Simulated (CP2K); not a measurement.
**C2H4Cl2Si (SMILES Cl[Si]1(Cl)CC1) at PM3**

Aim: the energy difference between two shapes of C2H4Cl2Si at PM3, from 2 runs. 

The calculation is run with CP2K 2026.2.

## Step 1: The structure to begin with

C2H4Cl2Si: 9 atoms, total charge 0, spin state singlet. SMILES: `Cl[Si]1(Cl)CC1`. The shape is that of a GFN2-xTB optimisation.

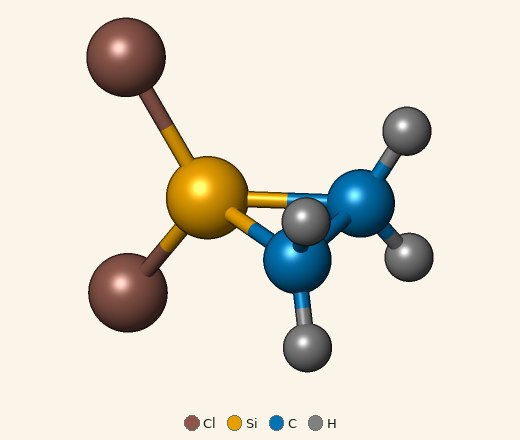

The structure, seen from a chosen angle (chlorine brown, silicon amber, carbon blue, hydrogen grey).

## Step 2: Energy and gradient at PM3

run.inp reads:

```
&GLOBAL
   PROJECT_NAME run
   RUN_TYPE ENERGY_FORCE
   PRINT_LEVEL MEDIUM
&END GLOBAL

&FORCE_EVAL
   METHOD Quickstep
   &DFT
      CHARGE 0
      MULTIPLICITY 1
      &QS
         METHOD PM3
         EPS_DEFAULT 1.0E-10
         &SE
            &COULOMB
               CUTOFF [angstrom] 50
               RC_RANGE [angstrom] 0
            &END COULOMB
            &EXCHANGE
               CUTOFF [angstrom] 50
               RC_RANGE [angstrom] 0
            &END EXCHANGE
         &END SE
      &END QS
      &POISSON
         PERIODIC NONE
         POISSON_SOLVER ANALYTIC
      &END POISSON
      ! self-consistent field
      &SCF
         SCF_GUESS ATOMIC
         EPS_SCF 1.0E-07
         MAX_SCF 100
         ADDED_MOS 8
         &DIAGONALIZATION
            ALGORITHM STANDARD
         &END DIAGONALIZATION
         &MIXING
            METHOD DIRECT_P_MIXING
            ALPHA 0.4
         &END MIXING
      &END SCF
      ! extra output
      &PRINT
         &MOMENTS
            PERIODIC F
            REFERENCE COM
            MAX_MOMENT 1
         &END MOMENTS
         &MO ON
            ENERGIES T
            OCCUPATION_NUMBERS T
            NDIGITS 6
            &EACH
               QS_SCF 0
            &END EACH
            ADD_LAST NUMERIC
         &END MO
         &HIRSHFELD OFF
         &END HIRSHFELD
      &END PRINT
   &END DFT
   &SUBSYS
      ! box in angstrom
      &CELL
         ABC [angstrom] 16 16.1 15
         PERIODIC NONE
      &END CELL
      &COORD
         Cl     0.237020    -2.393840    -1.340450
         Si     0.588580    -0.884540    -0.063020
         Cl     2.196730    -1.251100     1.084900
         C      0.097630     0.875330    -0.495340
         C     -0.811590     0.193080     0.569490
         H      0.676260     1.716860    -0.142240
         H     -0.379630     1.101230    -1.437950
         H     -1.833580     0.017250     0.265460
         H     -0.771410     0.625730     1.559150
      &END COORD
      &TOPOLOGY
         &CENTER_COORDINATES
         &END CENTER_COORDINATES
      &END TOPOLOGY
   &END SUBSYS
   &PRINT
      &FORCES ON
      &END FORCES
   &END PRINT
&END FORCE_EVAL
```

Launch:

```
$ OMP_NUM_THREADS=1 cp2k.psmp -i run.inp > run.out 2>&1
```

Log:

```text
CP2K| version string:                                       CP2K version 2026.2
[...]
 GLOBAL| Method name                                                        CP2K
[...]
 GLOBAL| Run type                                                   ENERGY_FORCE
[...]
                             - Atoms:                                          9
[...]
                             - Spherical basis functions:                     24
[...]
 Number of electrons:                                                         30
[...]
     1 P_Mix/Diag. 0.40E+00    0.0     0.78104503       -31.3191856862 -3.13E+01
[...]
    20 DIIS/Diag.  0.94E-07    0.0     0.00000009       -36.9885801960 -1.14E-13
  *** SCF run converged in    20 steps ***
  Core-core repulsion energy [eV]:                           1809.82182374463923
  Core Hamiltonian energy [eV]:                             -1513.44447991949505
  Two-electron integral energy [eV]:                        -2605.77559569554523
  Electronic energy [eV]:                                   -2816.33227776726790
  Total energy [eV]:                                        -1006.51045402262866
  Atomic reference energy [eV]:                              1004.00412134367195
  Heat of formation [kcal/mol]:                               -57.79740920501126
[...]
 SE_DIPOLE| Moment [Debye]          1.02083884      -1.51326020      -0.10042007
 SE_DIPOLE| Derivative [a.u.]       0.00000000       0.00000000       0.00000000
 ENERGY| Total FORCE_EVAL ( QS ) energy [hartree]            -36.988580196009423
 FORCES| Atomic forces [hartree/bohr]
 FORCES|   Atom     x               y               z               |f|
 FORCES|      1 -1.50242824E-03 -4.04386843E-03 -3.82647900E-03   5.76646374E-03
 FORCES|      2 -1.55864367E-02  2.36645528E-02  1.70240821E-03   2.83874314E-02
 FORCES|      3  4.43376934E-03 -5.38470432E-04  3.41636122E-03   5.62314724E-03
 FORCES|      4 -1.07064719E-02 -3.17178862E-02  2.39166187E-02   4.11419190E-02
 FORCES|      5  3.15300252E-02  4.43747439E-04 -2.58730461E-02   4.07891396E-02
 FORCES|      6  3.66773872E-03  6.83146909E-03  6.19241515E-04   7.77847911E-03
 FORCES|      7 -2.32344556E-03  3.44995875E-03 -6.74184102E-03   7.92168132E-03
 FORCES|      8 -7.63206660E-03 -7.67851265E-04 -2.36126206E-04   7.67422907E-03
 FORCES|      9 -1.88068423E-03  2.67834829E-03  7.02286262E-03   7.74797536E-03
 FORCES| Sum    -8.60422844E-16 -5.48172618E-16 -5.03069808E-16
 FORCES| Total atomic force                                       1.13749722E-15
[...]
```

It took 0.22 s on 1 thread of Arm Neoverse V2, shared host.

## Step 3: The distorted shape

molecule.inp reads:

```
&FORCE_EVAL
  METHOD QUICKSTEP
  &DFT
    ! Quickstep
    &QS
      METHOD PM3
      EPS_DEFAULT 1.0E-10
      &SE
        &COULOMB
          CUTOFF [angstrom] 50
          RC_RANGE [angstrom] 0
        &END COULOMB
        &EXCHANGE
          CUTOFF [angstrom] 50
          RC_RANGE [angstrom] 0
        &END EXCHANGE
      &END SE
    &END QS
    ! no periodic images
    &POISSON
      PERIODIC NONE
      POISSON_SOLVER ANALYTIC
    &END POISSON
    &SCF
      SCF_GUESS ATOMIC
      EPS_SCF 1.0E-07
      MAX_SCF 100
      ADDED_MOS 8
      &DIAGONALIZATION
        ALGORITHM STANDARD
      &END DIAGONALIZATION
      &MIXING
        METHOD DIRECT_P_MIXING
        ALPHA 0.4
      &END MIXING
    &END SCF
    &PRINT
      &MOMENTS
        PERIODIC F
        REFERENCE COM
        MAX_MOMENT 1
      &END MOMENTS
      &MO ON
        ENERGIES T
        OCCUPATION_NUMBERS T
        NDIGITS 6
        &EACH
          QS_SCF 0
        &END EACH
        ADD_LAST NUMERIC
      &END MO
      &HIRSHFELD OFF
      &END HIRSHFELD
    &END PRINT
  &END DFT
  ! atoms, cell and kinds
  &SUBSYS
    &CELL
      ABC 16 16.1 15
      PERIODIC NONE
    &END CELL
    &COORD
      Cl     0.237020    -2.393840    -1.340450
      Si     0.539494    -0.708584    -0.106244
      Cl     2.196730    -1.251100     1.084900
      C      0.097630     0.875330    -0.495340
      C     -0.811590     0.193080     0.569490
      H      0.676260     1.716860    -0.142240
      H     -0.379630     1.101230    -1.437950
      H     -1.833580     0.017250     0.265460
      H     -0.771410     0.625730     1.559150
    &END COORD
    &TOPOLOGY
      &CENTER_COORDINATES
      &END CENTER_COORDINATES
    &END TOPOLOGY
  &END SUBSYS
  &PRINT
    &FORCES ON
    &END FORCES
  &END PRINT
&END FORCE_EVAL

&GLOBAL
  PROJECT_NAME molecule
  RUN_TYPE ENERGY_FORCE
  PRINT_LEVEL MEDIUM
&END GLOBAL
```

Launch:

```
$ OMP_NUM_THREADS=1 cp2k.psmp -i molecule.inp -o molecule.out
```

Log:

```text
CP2K| version string:                                       CP2K version 2026.2
[...]
 GLOBAL| Method name                                                        CP2K
[...]
 GLOBAL| Run type                                                   ENERGY_FORCE
[...]
                             - Atoms:                                          9
[...]
                             - Spherical basis functions:                     24
[...]
 Number of electrons:                                                         30
[...]
     1 P_Mix/Diag. 0.40E+00    0.0     0.78170223       -31.3036972518 -3.13E+01
[...]
    24 DIIS/Diag.  0.26E-07    0.0     0.00000001       -36.9810726796 -7.11E-14
  *** SCF run converged in    24 steps ***
  Core-core repulsion energy [eV]:                           1811.25451021718231
  Core Hamiltonian energy [eV]:                             -1515.41595791754230
  Two-electron integral energy [eV]:                        -2604.28943282296859
  Electronic energy [eV]:                                   -2817.56067432902637
  Total energy [eV]:                                        -1006.30616411184417
  Atomic reference energy [eV]:                              1004.00412134367195
  Heat of formation [kcal/mol]:                               -53.08637157253587
[...]
 SE_DIPOLE| Moment [Debye]          1.28685196      -2.37797465       0.09311594
 SE_DIPOLE| Derivative [a.u.]       0.00000000       0.00000000       0.00000000
 ENERGY| Total FORCE_EVAL ( QS ) energy [hartree]            -36.981072679601461
 FORCES| Atomic forces [hartree/bohr]
 FORCES|   Atom     x               y               z               |f|
 FORCES|      1  1.92604463E-04  8.86819825E-03  3.50320599E-03   9.53700628E-03
 FORCES|      2  3.18548998E-02 -7.12459130E-02  7.84891564E-03   7.84367276E-02
 FORCES|      3 -6.55866386E-03  4.93427304E-03 -4.98504151E-03   9.60279964E-03
 FORCES|      4 -1.86499585E-02  1.63476085E-02  7.68991347E-03   2.59653621E-02
 FORCES|      5  9.93134820E-03  1.33508089E-02 -1.43876581E-02   2.19972835E-02
 FORCES|      6  2.65852151E-03  1.37611755E-02  2.59800201E-04   1.40180307E-02
 FORCES|      7 -5.16129309E-03  9.33207115E-03 -9.34618041E-03   1.41801829E-02
 FORCES|      8 -1.03523817E-02  3.97866495E-04  6.34551079E-04   1.03794393E-02
 FORCES|      9 -3.91507670E-03  4.25391117E-03  8.78249364E-03   1.05145509E-02
 FORCES| Sum    -1.54043445E-15  1.00267017E-15 -5.96744876E-16
 FORCES| Total atomic force                                       1.93245704E-15
[...]
```

Run time: 0.22 s. Hardware: 1 thread of Arm Neoverse V2, shared host.

## Step 4: Outcome

At PM3:

| quantity | value |
| --- | --- |
| first shape: total energy | -36.98858 Eh |
| first shape: dipole moment | 1.83 D |
| first shape: HOMO energy | -9.01 eV |
| first shape: LUMO energy | -1.05 eV |
| first shape: HOMO–LUMO gap | 7.96 eV |
| first shape: heat of formation at this unrelaxed shape | -57.8 kcal/mol |
| first shape: largest force on an atom | 2.116 eV/Å |
| distorted shape: total energy | -36.98107 Eh |
| distorted shape: dipole moment | 2.71 D |
| distorted shape: HOMO energy | -9.57 eV |
| distorted shape: LUMO energy | -1.02 eV |
| distorted shape: HOMO–LUMO gap | 8.55 eV |
| distorted shape: heat of formation at this unrelaxed shape | -53.1 kcal/mol |
| distorted shape: largest force on an atom | 4.033 eV/Å |
| energy change with the atoms displaced | 0.204 eV |

**Reading.** With the atoms displaced the energy rises by 0.20 eV (19.7 kJ/mol). The first shape isn't relaxed at this level, so the change isn't measured from a minimum. The largest force (first shape) is 2.12 eV/Å: the shape isn't a stationary point for this species at this level.
